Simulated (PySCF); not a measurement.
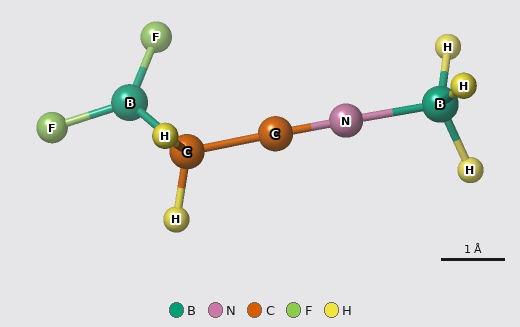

*The input geometry (ball-and-stick view, seen at a tilt).*

Bond lengths as drawn: B–C 1.58 Å, B–F 1.31 Å, B–H 1.22 Å, B–N 1.53 Å, C–C 1.44 Å, C–H 1.10 to 1.11 Å and C–N 1.15 Å.

**Excited-state calculation, with input and output: C2H5B2F2N**

The run: excited-state calculation of C2H5B2F2N. Method and program: TDDFT PBE0/def2-SVPD, vertical, gas phase, core orbitals frozen in the response (PySCF 2.14.0).

The geometry comes from this level: PBE0-D3(BJ)/def2-SVP.

### The input
```
{"job": {"kind": "uv", "xc": "PBE0", "basis": "def2-SVPD", "ip": true}, "charge": 0, "multiplicity": 1}
B      2.558403     0.650626     0.154240
N      1.135776     0.085774     0.185745
C      0.072045    -0.352906     0.205502
C     -1.260724    -0.908616     0.204418
B     -2.425962     0.149816     0.042205
F     -3.631164    -0.275415    -0.254620
F     -2.234557     1.431039     0.219888
H      3.110626     0.214129     1.155327
H      2.441838     1.867873     0.162929
H      3.054474     0.226203    -0.881408
H     -1.346748    -1.668082    -0.590831
H     -1.432573    -1.448355     1.154167
```

The first line tells a small driver script what to run in PySCF; the rest is the geometry in Å.

Launched with:
```bash
OMP_NUM_THREADS=1 python <driver script> task.json out
```

### What the program printed
```
coarse grid: 10680 points
cycle   1  E = -382.6035324137  dE =  8.009e-01  |g| = 6.940e-01  |ddm| = 6.928e+00
cycle   2  E = -382.3754417185  dE =  2.281e-01  |g| = 1.269e+00  |ddm| = 2.322e+00
cycle   3  E = -382.7089722946  dE = -3.335e-01  |g| = 2.261e-01  |ddm| = 1.653e+00
cycle   4  E = -382.7185099455  dE = -9.538e-03  |g| = 7.746e-02  |ddm| = 2.761e-01
cycle   5  E = -382.7196865475  dE = -1.177e-03  |g| = 1.588e-02  |ddm| = 9.213e-02
cycle   6  E = -382.7197521555  dE = -6.561e-05  |g| = 2.158e-03  |ddm| = 3.228e-02
cycle   7  E = -382.7197531633  dE = -1.008e-06  |g| = 6.435e-04  |ddm| = 4.995e-03
final grid: 105896 points
cycle   8  E = -382.7675837385  dE = -4.988e-05  |g| = 4.872e-03  |ddm| = 9.027e-02
cycle   9  E = -382.7675844927  dE = -7.542e-07  |g| = 4.689e-03  |ddm| = 2.057e-02
cycle  10  E = -382.7675903195  dE = -5.827e-06  |g| = 4.016e-04  |ddm| = 7.856e-03
cycle  11  E = -382.7675903457  dE = -2.621e-08  |g| = 2.071e-04  |ddm| = 8.291e-04
cycle  12  E = -382.7675903512  dE = -5.530e-09  |g| = 1.013e-04  |ddm| = 2.673e-04
cycle  13  E = -382.7675903534  dE = -2.202e-09  |g| = 3.429e-05  |ddm| = 1.348e-04
cycle  14  E = -382.7675903537  dE = -2.341e-10  |g| = 5.050e-06  |ddm| = 4.544e-05
```

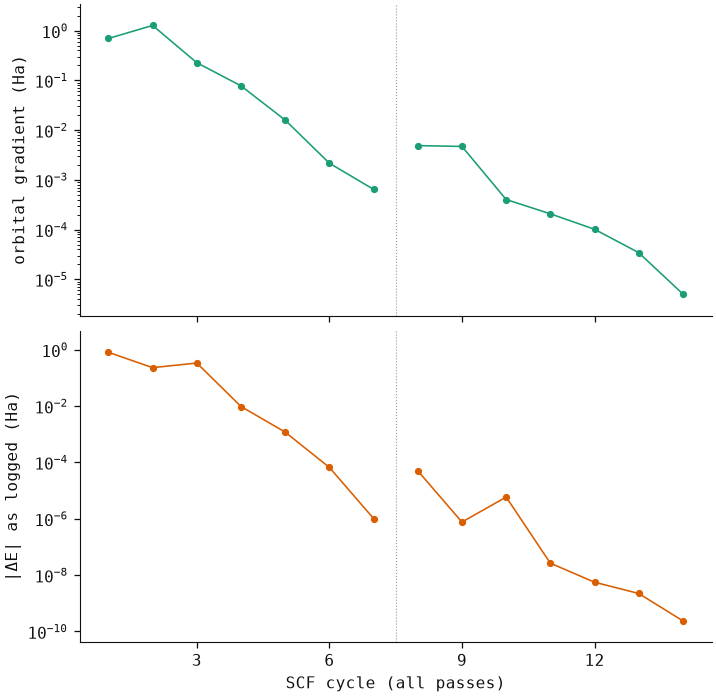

*Convergence of the self-consistent field: orbital gradient and size of the energy change against the SCF cycle. The dotted line marks the change from a coarse to the final integration grid.*

The first 7 cycles use a coarse grid, the final grid takes over at cycle 8, and the field converges after 14 cycles in all.

```
converged SCF energy = -382.7675903537

Static polarisability (au): isotropic 67.194, principal 49.027 53.988 98.568

Singlet excitations
state   eV       nm        f      main configurations
  1   5.5224    224.5   0.00048   H->L+1 0.46, H->L 0.22, H->L+2 0.09
  2   5.6863    218.0   0.00421   H-1->L 0.34, H->L+1 0.33, H-1->L+1 0.11
  3   5.7049    217.3   0.00325   H-1->L+1 0.32, H->L 0.28, H-1->L 0.17
  4   5.9224    209.3   0.01740   H->L 0.42, H->L+2 0.18, H-1->L+1 0.16
  5   5.9964    206.8   0.00515   H-1->L 0.37, H-1->L+2 0.33, H-1->L+3 0.18
  6   6.3661    194.8   0.03354   H->L+2 0.55, H->L+3 0.32
  7   6.4157    193.3   0.00434   H-1->L+3 0.56, H-1->L+2 0.38
  8   6.8317    181.5   0.66173   H->L+3 0.45, H-1->L+1 0.31
  9   7.7266    160.5   0.02272   H-1->L+4 0.59, H->L+4 0.27
 10   7.7288    160.4   0.02130   H->L+4 0.58, H-1->L+4 0.27

Triplet excitations (Tamm-Dancoff, eV): 4.9585 5.2254 5.2516 5.5543
Vertical ionisation energy (delta-SCF) = 10.0096 eV
```

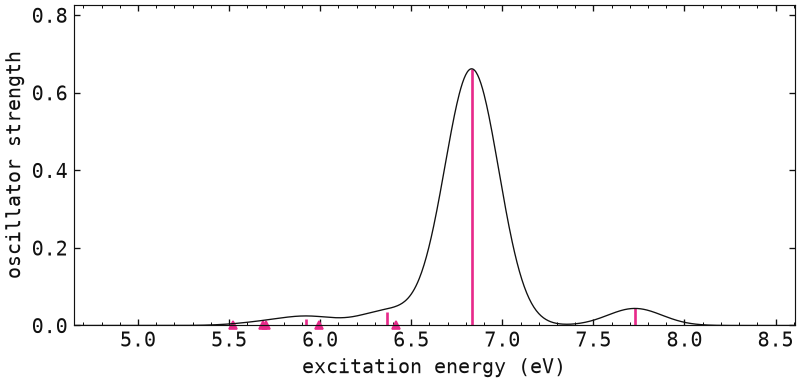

*Computed excitations as sticks (degenerate states added up, dark ones marked on the axis), with a Gaussian envelope of 0.35 eV full width at half maximum, scaled to the tallest.*

Of the 10 states the lowest lies at 5.52 eV (f = 0.000); the strongest line is at 6.83 eV, or 181 nm (f = 0.662).

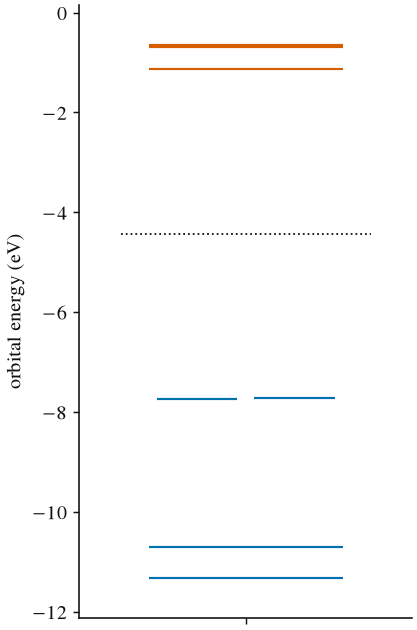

*Orbital energies near the frontier; the dotted line parts filled from empty levels, and levels within 0.02 eV of each other stand side by side.*

Highest filled −7.72 eV, lowest empty −1.13 eV, 6.59 eV apart.

### Results in brief

| quantity | value |
| --- | --- |
| outcome | converged |
| total energy | −382.767590 hartree |
| HOMO | −7.72 eV |
| LUMO | −1.13 eV |
| dipole moment | 6.73 D |
| mean polarisability | 67.19 a.u. |
| vertical ionisation energy | 10.01 eV |
| lowest singlet excitation | 5.52 eV |
| hardware | 1 CPU thread, shared host |
| wall time | 96 s |
| peak memory | 0.83 GiB |

Hardware: one thread of Arm Neoverse V1. The machine was shared with other jobs.
